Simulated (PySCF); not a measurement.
## Electronic structure of C$_{5}$H$_{7}$FN$_{2}$Si (SMILES N#CC1=C[SiH2][C@]1(F)CN) in real space

```xyz
16

N    -1.3374    3.1539   -0.5943
C    -1.2419    2.0231   -0.4168
C    -1.0722    0.6502   -0.1962
C    -1.7125   -0.1860    0.6427
Si   -0.7492   -1.7311    0.1183
C     0.0029   -0.2047   -0.8397
F    -0.0608   -0.1966   -2.2263
C     1.4077    0.1857   -0.4036
N     1.4963   -0.0790    1.0228
H    -2.5000    0.0882    1.3261
H    -1.5166   -2.5834   -0.7876
H     0.0769   -2.4433    1.0746
H     1.6241    1.2291   -0.6849
H     2.1164   -0.4616   -0.9265
H     2.4607   -0.0691    1.3345
H     0.9979    0.6337    1.5455
```

Geometry: GFN2-xTB.

All numbers below come from PBE0/pcSseg-1, SCF density, gas phase, non-relativistic (PySCF 2.14.0).

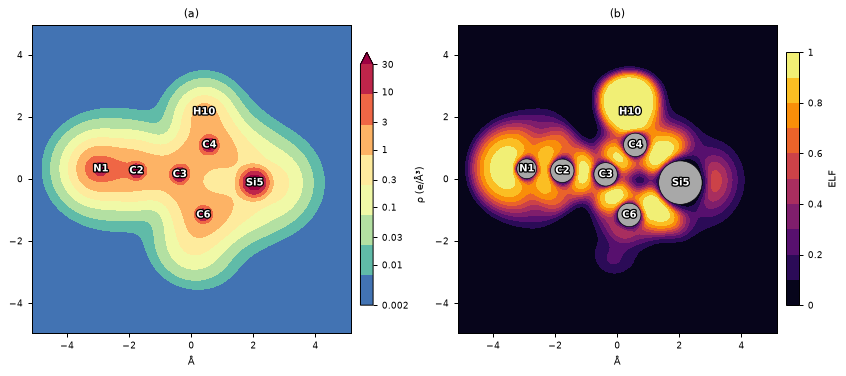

Figure 1. (a) total electron density; (b) electron localisation function on the plane of atoms C3, C4 and Si5. Grey discs cover the atomic cores in the ELF map.

> Interpret the plot.

- The section cuts through N, C, Si and H sites.
- C–N (1.15 Å): the density is about 3.5 e/Å³ at the midpoint; the ELF peaks at about 0.85 between the atoms: a short, multiple covalent bond.
- C–C (1.35 Å): the density is about 2.2 e/Å³ at the midpoint; the ELF peaks at about 0.90 between the atoms: a covalent bond.
- C–Si (1.89 Å): ρ is about 0.88 e/Å³ halfway; the ELF peaks at about 0.95 between the atoms: localised, covalent bonding.
- C–C (1.40 Å): ρ at the midpoint is about 2 e/Å³; the ELF peaks at about 0.95 between the atoms: localised, covalent bonding.
- C–C (1.52 Å): ρ at the midpoint is about 1.7 e/Å³; the ELF peaks at about 0.95 between the atoms (localised, covalent bonding).
- The ELF also peaks beside N1, away from the bonds: lone-pair regions.

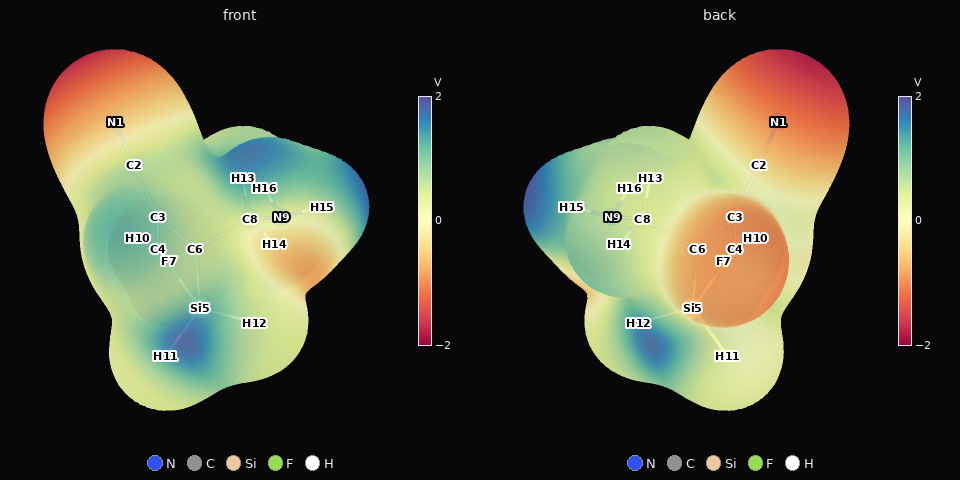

Figure 2. The electrostatic potential painted on the density surface at 0.002 e/bohr³, seen from the front and from behind; the colour scale runs from red (negative) to blue (positive).

> Which sites attract a positive test charge, and which a negative one?

A positive charge is drawn to the negative regions and a negative charge to the positive ones. The most negative region (about −1.7 V) lies over N1, the most positive (about +1.8 V) over Si5 and H15. N1 is a likely acceptor of a hydrogen bond.

> What dipole moment does the calculation give?

Its dipole moment is 4.54 D.

Timing: the PBE0/pcSseg-1 NMR shielding run behind this (16 atoms in its input) needed 40 s (wall time) on one thread of Arm Neoverse V2, with a peak memory of 0.9 GiB. The host was shared with other jobs, which can slow a run.
